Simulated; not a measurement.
**Nudged elastic band of SiH3OF3**

System: SiH3OF3.
Method: RKS B3LYP/def2-SVP.

One setting was made poor on purpose. It belongs to a series of runs on one base structure; here: band between the two ends.

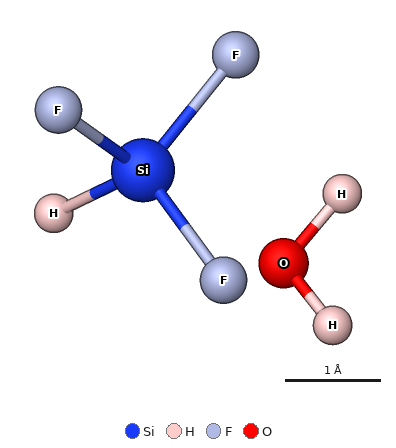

The input geometry (ball-and-stick view, seen at a tilt).

**Results in brief**

```tsv
quantity	value
outcome	converged
highest image above the start	1.715 eV
highest image above the end	2.252 eV
hardware	2 threads of Arm Neoverse V1, 24 GiB of memory available, shared host
wall time	2.7 min (CPU time 5.3 min)
peak memory	0.18 GiB
```

**Notes**

A deliberately poor setting: loose force. Whether the highest image is a saddle point, and of what order, was not checked.

**Input file**
```yaml
crystal:
  periodic: [false, false, false]
  atoms:
    - { symbol: Si, position_ang: [0.254294, 0.020908, 0.029782] }
    - { symbol: H, position_ang: [0.558922, 0.442082, 1.392527] }
    - { symbol: F, position_ang: [1.64693, 0.074412, -0.78598] }
    - { symbol: F, position_ang: [-0.711696, 1.001948, -0.81638] }
    - { symbol: F, position_ang: [-0.223268, -1.512818, -0.14589] }
    - { symbol: O, position_ang: [-1.988713, -0.087491, 1.241222] }
    - { symbol: H, position_ang: [-2.543615, 0.43544, 0.643357] }
    - { symbol: H, position_ang: [-2.254856, -1.004181, 1.075261] }
basis:
  gaussian: { orbitals: def2-SVP }
hamiltonian:
  xc: b3lyp
neb:
  order_check: false
  images: 7
  f_tol: 0.2
  max_iterations: 60
  final_atoms:
    - { symbol: Si, position_ang: [-0.21874878, -0.23721597, -0.88075811] }
    - { symbol: H, position_ang: [-1.4331304, 0.87921239, 3.50801651] }
    - { symbol: F, position_ang: [1.30480255, -0.46867285, -0.45011237] }
    - { symbol: F, position_ang: [-0.34532534, 1.20819876, -1.53938417] }
    - { symbol: F, position_ang: [-0.56000298, -1.34647939, -1.98328499] }
    - { symbol: O, position_ang: [-1.23981079, -0.30078109, 0.38222633] }
    - { symbol: H, position_ang: [-1.39151349, -1.13557746, 0.84069143] }
    - { symbol: H, position_ang: [-1.37827278, 0.7716156, 2.75650437] }
  initial_path:
    images:
      - { positions_ang: [[0.254294, 0.020908, 0.029782], [0.558922, 0.442082, 1.392527], [1.64693, 0.074412, -0.78598], [-0.711696, 1.001948, -0.81638], [-0.223268, -1.512818, -0.14589], [-1.988713, -0.087491, 1.241222], [-2.543615, 0.43544, 0.643357], [-2.254856, -1.004181, 1.075261]] }
      - { positions_ang: [[0.18733833, 0.00807493, 0.01455046], [0.43516519, 0.3492107, 1.48798907], [1.60061341, 0.03402554, -0.74499592], [-0.72474413, 1.06364883, -0.76262326], [-0.36862887, -1.47000794, -0.22308509], [-1.9575026, -0.05600536, 1.09846574], [-2.51839859, 0.17353587, 0.52219421], [-1.91584475, -0.73218257, 1.24140381]] }
      - { positions_ang: [[0.12038267, -0.00475813, -0.00068108], [0.31140838, 0.25633939, 1.58345113], [1.55429683, -0.00636092, -0.70401185], [-0.73779225, 1.12534966, -0.70886652], [-0.51398974, -1.42719788, -0.30028019], [-1.9262922, -0.02451971, 0.95570947], [-2.49318218, -0.08836827, 0.40103141], [-1.5768335, -0.46018413, 1.40754662]] }
      - { positions_ang: [[0.053427, -0.0175912, -0.01591262], [0.18765157, 0.16346809, 1.6789132], [1.50798024, -0.04674738, -0.66302777], [-0.75084038, 1.18705048, -0.65510978], [-0.65935061, -1.38438782, -0.37747528], [-1.89508181, 0.00696593, 0.81295321], [-2.46796577, -0.3502724, 0.27986862], [-1.23782224, -0.1881857, 1.57368943]] }
      - { positions_ang: [[-0.01352866, -0.03042426, -0.03114415], [0.06389477, 0.07059679, 1.77437526], [1.46166365, -0.08713384, -0.62204369], [-0.76388851, 1.24875131, -0.60135305], [-0.80471149, -1.34157776, -0.45467037], [-1.86387141, 0.03845158, 0.67019695], [-2.44274936, -0.61217654, 0.15870583], [-0.89881099, 0.08381273, 1.73983223]] }
      - { positions_ang: [[-0.06483369, -0.08212219, -0.24354764], [-0.31036152, 0.27275069, 2.20778557], [1.42244838, -0.18251859, -0.57906086], [-0.65924771, 1.23861317, -0.83586083], [-0.74353436, -1.34280317, -0.83682403], [-1.70785625, -0.04635659, 0.59820429], [-2.17994039, -0.74302677, 0.32920223], [-1.01867644, 0.25576345, 1.99400027]] }
      - { positions_ang: [[-0.11613872, -0.13382012, -0.45595113], [-0.68461781, 0.47490459, 2.64119588], [1.3832331, -0.27790334, -0.53607803], [-0.55460692, 1.22847504, -1.07036861], [-0.68235723, -1.34402858, -1.21897768], [-1.5518411, -0.13116476, 0.52621164], [-1.91713142, -0.873877, 0.49969863], [-1.13854189, 0.42771417, 2.2481683]] }
      - { positions_ang: [[-0.16744375, -0.18551804, -0.66835462], [-1.05887411, 0.67705849, 3.0746062], [1.34401783, -0.3732881, -0.4930952], [-0.44996613, 1.2183369, -1.30487639], [-0.62118011, -1.34525398, -1.60113133], [-1.39582594, -0.21597292, 0.45421899], [-1.65432246, -1.00472723, 0.67019503], [-1.25840733, 0.59966488, 2.50233634]] }
      - { positions_ang: [[-0.21874878, -0.23721597, -0.88075811], [-1.4331304, 0.87921239, 3.50801651], [1.30480255, -0.46867285, -0.45011237], [-0.34532534, 1.20819876, -1.53938417], [-0.56000298, -1.34647939, -1.98328499], [-1.23981079, -0.30078109, 0.38222633], [-1.39151349, -1.13557746, 0.84069143], [-1.37827278, 0.7716156, 2.75650437]] }
```

Command:
```bash
dft run input.yaml --threads 2 --pin off --max-ram 3072MiB --backend cpu --events-out ev --progress --plain --runs-dir out
```

**The program's output**
```
Engine: dft, aarch64-unknown-linux-gnu
Functional definition: B3LYP
  parameter a0 = 0.2
  parameter ax = 0.72
  parameter ac = 0.81
  exchange = (1 - a0 - ax)*slater_x + ax*b88_x + a0*exact_x
  correlation = (1 - ac)*vwn_rpa_c + ac*lyp_c
887 factors; integrals over basis functions are off by at most 4.8e-4 eV
mean field evaluation 1: about -18112.3535 eV, gradient 6.6e1 eV
mean field evaluation 2: about -18103.9530 eV, gradient 9.8e1 eV
mean field evaluation 4: about -18119.0783 eV, gradient 2.0e0 eV
mean field evaluation 8: about -18119.0939 eV, gradient 4.5e-2 eV
mean field -18119.09391328 eV, -665.8644197500 hartree, gradient 9.6e-6 eV, S^2 0.000000; 0 other end points of the search recorded, 0 dependent functions left out
the calculation of the forces begins
reference -18119.09411603 eV, -665.8644272010 hartree; 26, 26 occupied and 63, 63 virtual orbitals, 887 factors
885 factors; integrals over basis functions are off by at most 4.1e-4 eV
mean field evaluation 16: about -18112.5383 eV, gradient 6.7e1 eV
mean field -18119.63174051 eV, -665.8841845362 hartree, gradient 6.8e-5 eV, S^2 0.000000; 0 other end points of the search recorded, 0 dependent functions left out
[... from here on the field's lines of each further geometry are left out, up to the last ...]
NEB iter   1: max|band force component| = 3.752e1 eV/Å  barrier→ = 5.1342 eV  barrier← = 5.6721 eV  Δτ_max = 0.2000 Å  (223 SCF iters)
NEB iter   2: max|band force component| = 5.769e0 eV/Å  barrier→ = 2.7000 eV  barrier← = 3.2379 eV  Δτ_max = 0.2000 Å  (198 SCF iters)
NEB iter   3: max|band force component| = 3.407e0 eV/Å  barrier→ = 2.0342 eV  barrier← = 2.5721 eV  Δτ_max = 0.2000 Å  (185 SCF iters)
NEB iter   4: max|band force component| = 2.606e0 eV/Å  barrier→ = 1.7395 eV  barrier← = 2.2773 eV  Δτ_max = 0.2000 Å  (191 SCF iters)
NEB iter   5: max|band force component| = 1.672e0 eV/Å  barrier→ = 1.0650 eV  barrier← = 1.6028 eV  Δτ_max = 0.2000 Å  (177 SCF iters)
NEB iter   6: max|band force component| = 1.111e0 eV/Å  barrier→ = 0.9814 eV  barrier← = 1.5192 eV  Δτ_max = 0.1999 Å  (177 SCF iters)
NEB iter   7: max|band force component| = 1.003e0 eV/Å  barrier→ = 0.9345 eV  barrier← = 1.4723 eV  Δτ_max = 0.1331 Å  (174 SCF iters)
NEB iter   8: max|band force component| = 1.432e0 eV/Å  barrier→ = 0.8623 eV  barrier← = 1.4001 eV  CI = image 4  Δτ_max = 0.1943 Å  (169 SCF iters)
NEB iter   9: max|band force component| = 1.995e0 eV/Å  barrier→ = 1.3296 eV  barrier← = 1.8674 eV  CI = image 4  Δτ_max = 0.2000 Å  (169 SCF iters)
NEB iter  10: max|band force component| = 1.031e0 eV/Å  barrier→ = 1.7449 eV  barrier← = 2.2827 eV  CI = image 4  Δτ_max = 0.1979 Å  (172 SCF iters)
NEB iter  11: max|band force component| = 1.680e0 eV/Å  barrier→ = 1.8494 eV  barrier← = 2.3872 eV  CI = image 4  Δτ_max = 0.1004 Å  (171 SCF iters)
NEB iter  12: max|band force component| = 1.256e0 eV/Å  barrier→ = 1.7130 eV  barrier← = 2.2508 eV  CI = image 4  Δτ_max = 0.0893 Å  (171 SCF iters)
NEB iter  13: max|band force component| = 4.118e-1 eV/Å  barrier→ = 1.7244 eV  barrier← = 2.2622 eV  CI = image 4  Δτ_max = 0.0391 Å  (170 SCF iters)
the calculation of the forces begins
reference -18119.62920672 eV, -665.8840914213 hartree; 26, 26 occupied and 63, 63 virtual orbitals, 885 factors
889 factors; integrals over basis functions are off by at most 8.5e-4 eV
mean field evaluation 768: about -18117.3480 eV, gradient 4.0e0 eV
mean field -18117.37926661 eV, -665.8014076472 hartree, gradient 6.2e-5 eV, S^2 0.000000; 1 other end points of the search recorded, 0 dependent functions left out
the calculation of the forces begins
reference -18117.37945938 eV, -665.8014147313 hartree; 26, 26 occupied and 63, 63 virtual orbitals, 889 factors
NEB iter  14: max|band force component| = 1.020e-1 eV/Å  barrier→ = 1.7146 eV  barrier← = 2.2525 eV  CI = image 4  Δτ_max = 0.0000 Å  (338 SCF iters)
```

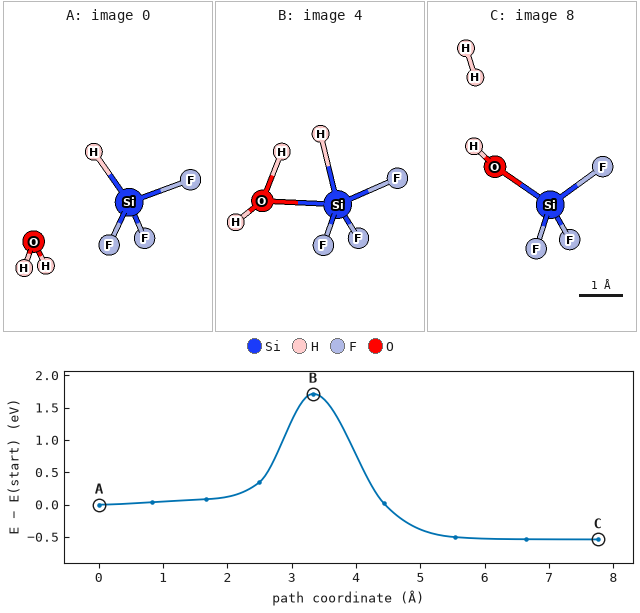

Images of the last band (counted from 0; ball-and-stick, seen at a tilt) above the energy along the path; the line is a cubic interpolation that uses the forces. The highest image is number 4, 1.715 eV above the start and 2.252 eV above the end (the climbing image); the end lies 0.538 eV below the start. The path is 7.75 Å long. The band converged in 14 iterations.

```
Total energy: -18117.37945938 eV, -665.8014147313 hartree
Atom 0 at    -0.268878     0.010544    -0.075393 Å, force    -0.043606     0.021854    -0.014050 eV/Å
Atom 1 at     0.098633     0.147269     1.594425 Å, force    -0.033349     0.004082     0.000483 eV/Å
Atom 2 at     1.343568    -0.116006    -0.200935 Å, force     0.044122    -0.023323    -0.023123 eV/Å
Atom 3 at    -0.533610     1.372037    -0.887209 Å, force     0.012066     0.011301     0.036270 eV/Å
Atom 4 at    -0.673844    -1.337298    -0.883587 Å, force     0.024444     0.004020     0.010184 eV/Å
Atom 5 at    -1.853366     0.009414     0.829467 Å, force     0.052247    -0.057970    -0.039051 eV/Å
Atom 6 at    -2.480145    -0.704567     0.618233 Å, force    -0.001526     0.031870     0.082320 eV/Å
Atom 7 at    -0.894359    -0.011092     1.638898 Å, force    -0.054399     0.008167    -0.053033 eV/Å
Dipole moment:    -0.469539    -0.248156     0.490871 e Å
this run last wrote the band of iteration 14 to [file]
```

**The last band as extended XYZ (Å, eV, eV/Å)**
```
8
Properties=species:S:1:pos:R:3:forces:R:3 image=0 energy=-18119.09391
Si    0.2543    0.0209    0.0298   -0.0002  -0.0026  -0.0144
H     0.5589    0.4421    1.3925    0.0008   0.0033   0.0073
F     1.6469    0.0744   -0.7860   -0.0006   0.0006   0.0060
F    -0.7117    1.0019   -0.8164   -0.0019  -0.0068   0.0014
F    -0.2233   -1.5128   -0.1459   -0.0032   0.0038  -0.0005
O    -1.9887   -0.0875    1.2412    0.0003  -0.0010  -0.0001
H    -2.5436    0.4354    0.6434    0.0018   0.0041   0.0025
H    -2.2549   -1.0042    1.0753    0.0031  -0.0013  -0.0023
8
Properties=species:S:1:pos:R:3:forces:R:3 image=1 energy=-18119.05540
Si    0.2479    0.0392   -0.0152    0.0041   0.0001   0.0035
H     0.5265    0.3000    1.3940    0.0071   0.0101  -0.0007
F     1.6831    0.0555   -0.7568   -0.0014   0.0032  -0.0060
F    -0.6039    1.1527   -0.8090   -0.0119  -0.0132  -0.0022
F    -0.3302   -1.4318   -0.3464    0.0090  -0.0091   0.0155
O    -2.0017    0.0363    1.1482    0.0052  -0.0034   0.0105
H    -2.6399    0.0269    0.4196   -0.0051   0.0418  -0.0001
H    -2.1438   -0.8083    1.5995   -0.0071  -0.0295  -0.0206
8
Properties=species:S:1:pos:R:3:forces:R:3 image=2 energy=-18119.01015
Si    0.2080    0.0403   -0.0668    0.0126  -0.0017   0.0025
H     0.4521    0.2095    1.3647    0.0228   0.0050  -0.0060
F     1.6794   -0.0601   -0.7265    0.0122   0.0057  -0.0219
F    -0.4814    1.2697   -0.8360   -0.0034  -0.0095  -0.0009
F    -0.4844   -1.3532   -0.5076    0.0097  -0.0006   0.0143
O    -2.0445    0.0995    1.0338   -0.0097   0.0039   0.0107
H    -2.5835   -0.4864    0.4814   -0.0069   0.0200  -0.0090
H    -2.0078   -0.3488    1.8910   -0.0374  -0.0229   0.0104
8
Properties=species:S:1:pos:R:3:forces:R:3 image=3 energy=-18118.74929
Si   -0.0014    0.0323   -0.0436    0.3056   0.0172  -0.0727
H     0.2374    0.1490    1.4173    0.1413  -0.0274  -0.1404
F     1.5475   -0.1230   -0.4794    0.1772   0.0240  -0.2794
F    -0.4845    1.3393   -0.8505    0.0347  -0.0241   0.0495
F    -0.6256   -1.3181   -0.7058    0.0419   0.0468   0.1694
O    -1.9463    0.0823    0.8931   -0.1054   0.0805   0.0998
H    -2.4813   -0.6941    0.6617    0.0133  -0.0092   0.0517
H    -1.5077   -0.0973    1.7411   -0.6087  -0.1078   0.1222
8
Properties=species:S:1:pos:R:3:forces:R:3 image=4 energy=-18117.37927
Si   -0.2689    0.0105   -0.0754   -0.0436   0.0219  -0.0140
H     0.0986    0.1473    1.5944   -0.0333   0.0041   0.0005
F     1.3436   -0.1160   -0.2009    0.0441  -0.0233  -0.0231
F    -0.5336    1.3720   -0.8872    0.0121   0.0113   0.0363
F    -0.6738   -1.3373   -0.8836    0.0244   0.0040   0.0102
O    -1.8534    0.0094    0.8295    0.0522  -0.0580  -0.0391
H    -2.4801   -0.7046    0.6182   -0.0015   0.0319   0.0823
H    -0.8944   -0.0111    1.6389   -0.0544   0.0082  -0.0530
8
Properties=species:S:1:pos:R:3:forces:R:3 image=5 energy=-18119.07574
Si   -0.4441   -0.0630   -0.3506   -0.1895  -0.0955  -0.3135
H     0.0611    0.3302    2.1379    0.0983   0.0998   0.5096
F     1.0632   -0.1005    0.2041   -0.3451  -0.0455   0.2423
F    -0.4881    1.3040   -1.1751   -0.0035  -0.0219  -0.2347
F    -0.5309   -1.3964   -1.2360   -0.0092  -0.0065  -0.4109
O    -1.8122   -0.0932    0.5616    0.0842  -0.0626  -0.2474
H    -2.4229   -0.8205    0.3841    0.0378  -0.0463  -0.0440
H    -0.6880    0.2096    2.1077    0.3270   0.1786   0.4986
8
Properties=species:S:1:pos:R:3:forces:R:3 image=6 energy=-18119.59608
Si   -0.4275   -0.1261   -0.6201   -0.0124  -0.0029  -0.0131
H    -0.1567    0.5648    2.8880   -0.0011   0.0095   0.0592
F     0.8987   -0.1288    0.2720   -0.0131  -0.0123  -0.0072
F    -0.4240    1.2230   -1.4709    0.0066  -0.0046  -0.0261
F    -0.3345   -1.3874   -1.6032    0.0005   0.0019  -0.0394
O    -1.7919   -0.1846    0.2632    0.0054   0.0003  -0.0216
H    -2.2293   -1.0319    0.4068    0.0155  -0.0065   0.0139
H    -0.7969    0.4414    2.4980   -0.0015   0.0146   0.0343
8
Properties=species:S:1:pos:R:3:forces:R:3 image=7 energy=-18119.62899
Si   -0.3198   -0.1838   -0.7984    0.0096  -0.0024   0.0106
H    -0.8588    0.7120    3.3912   -0.0016  -0.0012   0.0017
F     1.0920   -0.2289   -0.0476   -0.0029  -0.0023  -0.0013
F    -0.4039    1.1814   -1.6166   -0.0030   0.0006  -0.0048
F    -0.3424   -1.4163   -1.8201   -0.0016   0.0005  -0.0069
O    -1.5751   -0.2338    0.2334   -0.0057   0.0032  -0.0065
H    -1.8357   -1.0698    0.6376    0.0061   0.0015   0.0067
H    -1.0183    0.6093    2.6543   -0.0008   0.0002   0.0005
8
Properties=species:S:1:pos:R:3:forces:R:3 image=8 energy=-18119.63174
Si   -0.2187   -0.2372   -0.8808   -0.0024   0.0033  -0.0005
H    -1.4331    0.8792    3.5080    0.0005   0.0009  -0.0002
F     1.3048   -0.4687   -0.4501    0.0012  -0.0013   0.0006
F    -0.3453    1.2082   -1.5394    0.0031   0.0044  -0.0035
F    -0.5600   -1.3465   -1.9833    0.0012  -0.0008  -0.0050
O    -1.2398   -0.3008    0.3822   -0.0029  -0.0048   0.0038
H    -1.3915   -1.1356    0.8407   -0.0003  -0.0019   0.0063
H    -1.3783    0.7716    2.7565   -0.0003   0.0003  -0.0015
```
